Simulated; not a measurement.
Geometry relaxation, with input and output: AlHOF

System: AlHOF, multiplicity 2.
Method: PBE0/def2-SVP, UKS.

Figures and captions count atoms from 1; the log counts them from 0 in places.

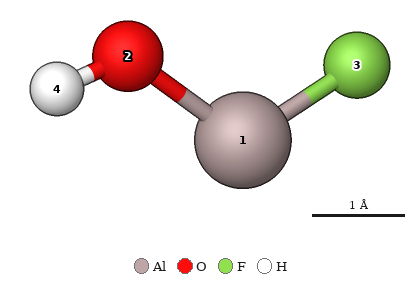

Fig. 1: The starting structure (ball-and-stick view, seen at a tilt; atoms are numbered from 1 in the order of the input). Sticks mark near contacts.

### Summary

- outcome: converged
- total energy: −417.671253 hartree
- basis functions: 51
- largest force: 0.000 eV/Å
- ⟨S²⟩: 0.752
- SCF solution under orbital rotations: stable
- dipole moment: 2.93 D
- hardware: 1 thread of Arm Neoverse V2, 24 GiB of memory available, shared host
- wall time: 15 s
- peak memory: 0.13 GiB

### Input file
```yaml
crystal:
  periodic: [false, false, false]
  atoms:
    - {symbol: Al, position_ang: [-0.133300, -0.630000, 0.151800]}
    - {symbol: O, position_ang: [1.368400, -1.004200, 0.819000]}
    - {symbol: F, position_ang: [-1.265600, -1.822100, 0.146500]}
    - {symbol: H, position_ang: [2.105200, -0.401000, 0.879500]}
basis:
  gaussian: {orbitals: def2-SVP}
magnetization: {spin_polarized: true, initial_magnetization: 1}
hamiltonian: {xc: pbe0}
relax: {}
```

Run as:
```bash
dft run in.yaml --threads 1 --pin off --max-ram 3480MiB --events-out events.jsonl --progress --plain --runs-dir runs
```

### The program's output
```
The last accepted step is kept in runs//last_step.txt (removed where the run ends without a failure and the disk answers)
Functional definition: PBE0
  name "PBE0"
  parameter a = 0.25
  parameter kappa = 0.804
  parameter beta = 0.06672455060314922
  exchange = (1 - a)*pbe_x(kappa = kappa, mu = beta*pi^2/3) + a*exact_x
  correlation = pbe_c(beta = beta)
497 factors; integrals over basis functions are off by at most 3.3e-4 eV
mean field evaluation 1: about -11358.6692 eV, gradient 4.3e1 eV
mean field evaluation 2: about -11334.1280 eV, gradient 8.7e1 eV
mean field evaluation 4: about -11365.2560 eV, gradient 6.6e0 eV
mean field evaluation 8: about -11365.4011 eV, gradient 3.5e-2 eV
mean field -11365.40114442 eV, -417.6707883119 hartree, gradient 7.4e-5 eV, S^2 0.751520; 0 other end points of the search recorded, 0 dependent functions left out
the calculation of the forces begins
reference -11365.40117250 eV, -417.6707893436 hartree; 16, 15 occupied and 35, 36 virtual orbitals, 497 factors
relax step   1: F+E_penalty+E_count = -11365.40114442 eV  Δ(F+E_penalty+E_count) = +0.000e0 eV  max|allowed force component| = 5.330e-1 eV/Å  Δτ_max = 0.0000 Å  (25 SCF iters, accepted)
these checks for a lower state are left out or cut short: starts, cluster_reference, orbital_swaps, neighbouring_geometries, increment
497 factors; integrals over basis functions are off by at most 3.4e-4 eV
mean field evaluation 16: about -11365.3991 eV, gradient 5.0e-1 eV
mean field -11365.40990941 eV, -417.6711104193 hartree, gradient 9.2e-6 eV, S^2 0.751558; 0 other end points of the search recorded, 0 dependent functions left out
the calculation of the forces begins
reference -11365.40993748 eV, -417.6711114509 hartree; 16, 15 occupied and 35, 36 virtual orbitals, 497 factors
relax step   2: F+E_penalty+E_count = -11365.40990941 eV  Δ(F+E_penalty+E_count) = -8.765e-3 eV  max|allowed force component| = 2.996e-1 eV/Å  Δτ_max = 0.0135 Å  (30 SCF iters, accepted)
these checks for a lower state are left out or cut short: starts, cluster_reference, orbital_swaps, neighbouring_geometries, increment
497 factors; integrals over basis functions are off by at most 3.4e-4 eV
mean field -11365.41354783 eV, -417.6712441288 hartree, gradient 9.6e-6 eV, S^2 0.751602; 0 other end points of the search recorded, 0 dependent functions left out
the calculation of the forces begins
reference -11365.41357590 eV, -417.6712451602 hartree; 16, 15 occupied and 35, 36 virtual orbitals, 497 factors
relax step   3: F+E_penalty+E_count = -11365.41354783 eV  Δ(F+E_penalty+E_count) = -3.638e-3 eV  max|allowed force component| = 2.997e-2 eV/Å  Δτ_max = 0.0157 Å  (30 SCF iters, accepted)
these checks for a lower state are left out or cut short: starts, cluster_reference, orbital_swaps, neighbouring_geometries, increment
497 factors; integrals over basis functions are off by at most 3.4e-4 eV
mean field evaluation 32: about -11365.4136 eV, gradient 2.2e-5 eV
mean field -11365.41358916 eV, -417.6712456478 hartree, gradient 3.3e-5 eV, S^2 0.751604; 0 other end points of the search recorded, 0 dependent functions left out
the calculation of the forces begins
reference -11365.41361723 eV, -417.6712466793 hartree; 16, 15 occupied and 35, 36 virtual orbitals, 497 factors
relax step   4: F+E_penalty+E_count = -11365.41358916 eV  Δ(F+E_penalty+E_count) = -4.133e-5 eV  max|allowed force component| = 2.126e-2 eV/Å  Δτ_max = 0.0010 Å  (21 SCF iters, accepted)
these checks for a lower state are left out or cut short: starts, cluster_reference, orbital_swaps, neighbouring_geometries, increment
497 factors; integrals over basis functions are off by at most 3.4e-4 eV
mean field -11365.41372219 eV, -417.6712505364 hartree, gradient 8.9e-6 eV, S^2 0.751610; 0 other end points of the search recorded, 0 dependent functions left out
the calculation of the forces begins
reference -11365.41375026 eV, -417.6712515679 hartree; 16, 15 occupied and 35, 36 virtual orbitals, 497 factors
relax step   5: F+E_penalty+E_count = -11365.41372219 eV  Δ(F+E_penalty+E_count) = -1.330e-4 eV  max|allowed force component| = 1.443e-2 eV/Å  Δτ_max = 0.0081 Å  (30 SCF iters, accepted)
these checks for a lower state are left out or cut short: starts, cluster_reference, orbital_swaps, neighbouring_geometries, increment
497 factors; integrals over basis functions are off by at most 3.4e-4 eV
mean field -11365.41374172 eV, -417.6712512542 hartree, gradient 1.3e-5 eV, S^2 0.751611; 0 other end points of the search recorded, 0 dependent functions left out
the calculation of the forces begins
reference -11365.41376984 eV, -417.6712522877 hartree; 16, 15 occupied and 35, 36 virtual orbitals, 497 factors
relax step   6: F+E_penalty+E_count = -11365.41374172 eV  Δ(F+E_penalty+E_count) = -1.953e-5 eV  max|allowed force component| = 1.242e-2 eV/Å  Δτ_max = 0.0040 Å  (24 SCF iters, accepted)
these checks for a lower state are left out or cut short: starts, cluster_reference, orbital_swaps, neighbouring_geometries, increment
497 factors; integrals over basis functions are off by at most 3.4e-4 eV
mean field -11365.41375213 eV, -417.6712516367 hartree, gradient 4.7e-5 eV, S^2 0.751610; 0 other end points of the search recorded, 0 dependent functions left out
the calculation of the forces begins
reference -11365.41378023 eV, -417.6712526694 hartree; 16, 15 occupied and 35, 36 virtual orbitals, 497 factors
relax step   7: F+E_penalty+E_count = -11365.41375213 eV  Δ(F+E_penalty+E_count) = -1.041e-5 eV  max|allowed force component| = 1.665e-4 eV/Å  Δτ_max = 0.0015 Å  (21 SCF iters, accepted)
497 factors; integrals over basis functions are off by at most 3.4e-4 eV
mean field evaluation 64: about -11365.4138 eV, gradient 3.0e-4 eV
```

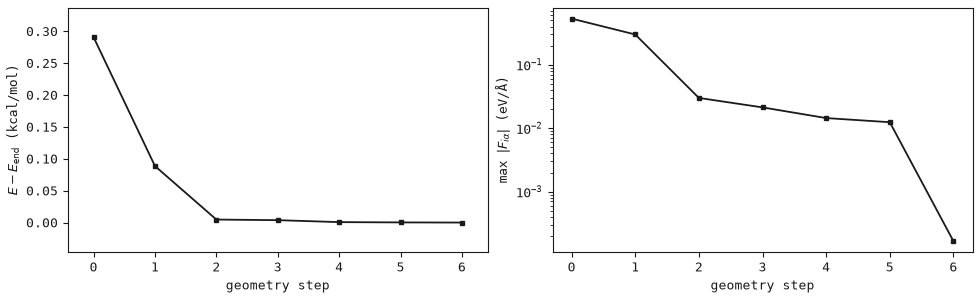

Fig. 2: Progress of the relaxation, step by step (the first geometry is step 0 here and step 1 in the log).

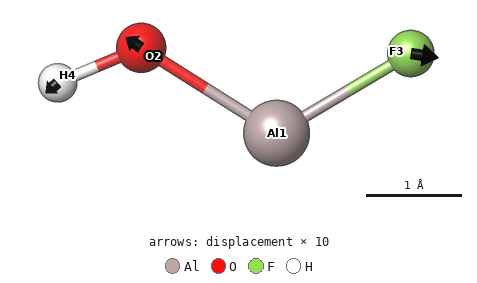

Fig. 3: The starting structure with the displacements as black arrows, magnified 10 times (ball-and-stick view, seen on its broad side). The two geometries are laid on each other by the best rigid fit. The atom that moves furthest after the best rigid fit is F3 (0.030 Å). Largest moves by element: F 0.030 Å, O 0.020 Å, H 0.017 Å, Al 0.005 Å. Among the contacts that change: Al1–F3 1.644 → 1.666 Å, Al1–O2 1.685 → 1.703 Å, O2–H4 0.954 → 0.960 Å. After 6 geometry steps the energy has fallen by 0.29 kcal/mol. The largest force component goes from 0.53 to 0.00017 eV/Å. (Atoms are counted from 1 in the order of the input.)

```
mean field -11365.41375213 eV, -417.6712516367 hartree, gradient 4.7e-5 eV, S^2 0.751610; 1 other end points of the search recorded, 0 dependent functions left out
the calculation of the forces begins
reference -11365.41378023 eV, -417.6712526694 hartree; 16, 15 occupied and 35, 36 virtual orbitals, 497 factors
Total energy: -11365.41378023 eV, -417.6712526694 hartree
Atom 0 at    -0.132121    -0.634066     0.153389 Å, force     0.000071     0.000141    -0.000017 eV/Å
Atom 1 at     1.386335    -1.009388     0.826709 Å, force    -0.000166     0.000013    -0.000053 eV/Å
Atom 2 at    -1.294278    -1.827070     0.138103 Å, force     0.000085    -0.000083     0.000053 eV/Å
Atom 3 at     2.114764    -0.386775     0.878599 Å, force     0.000011    -0.000071     0.000017 eV/Å
Dipole moment:     0.304902     0.523928    -0.067236 e Å
```

### Trajectory as extended XYZ (Å, eV, eV/Å), 7 frames, from step=1 to step=7
```
4
Properties=species:S:1:pos:R:3:forces:R:3 step=1 energy=-11365.40114
Al   -0.1333   -0.6300    0.1518    0.0415   0.5330  -0.1652
O     1.3684   -1.0042    0.8190    0.2329  -0.2239   0.1593
F    -1.2656   -1.8221    0.1465   -0.5004  -0.4715  -0.0208
H     2.1052   -0.4010    0.8795    0.2260   0.1624   0.0267
4
Properties=species:S:1:pos:R:3:forces:R:3 step=2 energy=-11365.40991
Al   -0.1354   -0.6312    0.1514    0.0421   0.2996  -0.0862
O     1.3744   -1.0032    0.8207    0.1956  -0.0731   0.0949
F    -1.2782   -1.8259    0.1433   -0.2799  -0.2628  -0.0119
H     2.1139   -0.3970    0.8814    0.0423   0.0362   0.0032
4
Properties=species:S:1:pos:R:3:forces:R:3 step=3 energy=-11365.41355
Al   -0.1361   -0.6322    0.1514    0.0041   0.0161  -0.0039
O     1.3827   -1.0021    0.8230    0.0041  -0.0300   0.0116
F    -1.2928   -1.8302    0.1397   -0.0073  -0.0062  -0.0005
H     2.1209   -0.3928    0.8828   -0.0009   0.0201  -0.0071
4
Properties=species:S:1:pos:R:3:forces:R:3 step=4 energy=-11365.41359
Al   -0.1357   -0.6324    0.1516   -0.0004   0.0065  -0.0024
O     1.3832   -1.0028    0.8234    0.0070  -0.0213   0.0097
F    -1.2934   -1.8300    0.1394    0.0017   0.0022  -0.0001
H     2.1205   -0.3920    0.8824   -0.0083   0.0125  -0.0072
4
Properties=species:S:1:pos:R:3:forces:R:3 step=5 energy=-11365.41372
Al   -0.1328   -0.6319    0.1524    0.0112  -0.0144   0.0089
O     1.3852   -1.0096    0.8264   -0.0100   0.0066  -0.0058
F    -1.2921   -1.8278    0.1391   -0.0051   0.0050  -0.0035
H     2.1144   -0.3880    0.8789    0.0038   0.0029   0.0004
4
Properties=species:S:1:pos:R:3:forces:R:3 step=6 energy=-11365.41374
Al   -0.1317   -0.6354    0.1540    0.0015   0.0124  -0.0036
O     1.3871   -1.0096    0.8271   -0.0029  -0.0067   0.0012
F    -1.2953   -1.8265    0.1375   -0.0026  -0.0083   0.0019
H     2.1146   -0.3859    0.8782    0.0040   0.0025   0.0006
4
Properties=species:S:1:pos:R:3:forces:R:3 step=7 energy=-11365.41375
Al   -0.1321   -0.6341    0.1534    0.0001   0.0001   0.0000
O     1.3863   -1.0094    0.8267   -0.0002   0.0000  -0.0001
F    -1.2943   -1.8271    0.1381    0.0001  -0.0001   0.0001
H     2.1148   -0.3868    0.8786    0.0000  -0.0001   0.0000
```
